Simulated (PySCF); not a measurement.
## Electronic structure of C4H9Si2 (doublet) in real space

The calculation's input:

```
{"job": {"kind": "epr", "basis": "pcH-1"}, "charge": 0, "multiplicity": 2}
C     -2.547171     2.592487     1.040711
C     -2.344064     1.467156     0.675648
Si    -2.124971    -0.274016     0.038521
C     -0.275445    -0.663817     0.312852
C      0.654584     0.262742    -0.464599
Si     2.490080    -0.189068    -0.233543
H     -2.989979    -1.173575     0.810067
H     -2.463950    -0.292080    -1.389999
H     -0.098571    -1.698619     0.010246
H     -0.038216    -0.606720     1.376683
H      0.400438     0.227321    -1.526238
H      0.484579     1.292030    -0.142837
H      2.830790    -0.112233     1.188361
H      3.315604     0.736285    -1.009002
H      2.701876    -1.559903    -0.708784
```

Launched as:

```sh
OMP_NUM_THREADS=1 python probes_run.py task.json out
```

Geometry: GFN2-xTB.

These are results of UKS B3LYP, pcH-1 on C H Si, non-relativistic, mean-field spin-orbit, GIAO in PySCF, not measurements.

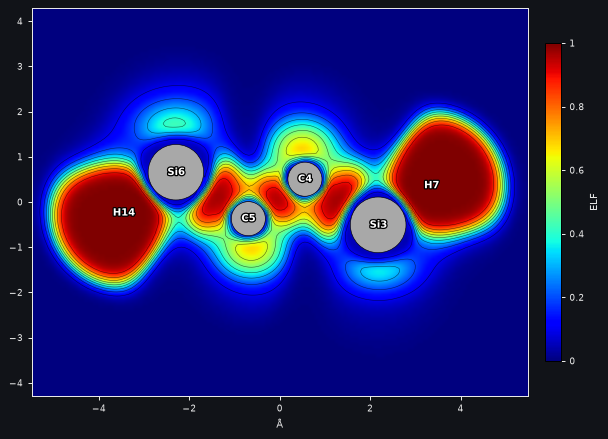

Figure 1. ELF on the plane of atoms C4, C5 and Si6. Grey discs cover the atomic cores.

Interpret the plot.

Answer.
- The section cuts through Si, C and H sites.
- C–Si (1.91 Å): the ELF peaks at about 0.95 between the atoms; localised, covalent bonding.
- Si–H (1.46 Å): the ELF climbs to about 1 towards the hydrogen, as it does in any bond to H.

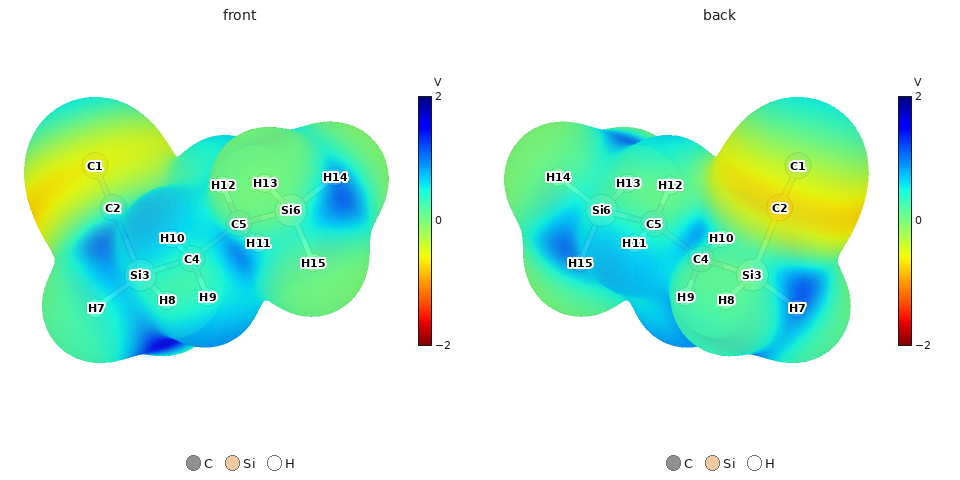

Figure 2. The molecular electrostatic potential painted on the density surface at 0.002 e/bohr³, seen from the front and from behind; red is negative and blue positive.

Where is the surface potential most negative and most positive?

Answer. The most negative region (about −0.7 V) lies over C1 and C2, the most positive (about +1.5 V) over Si3.

Time and hardware: the PySCF run behind this (15 atoms in its input) took 56 s of wall time on one thread of AMD EPYC 7B13, with a peak memory of 0.91 GiB. The host was shared with other jobs.
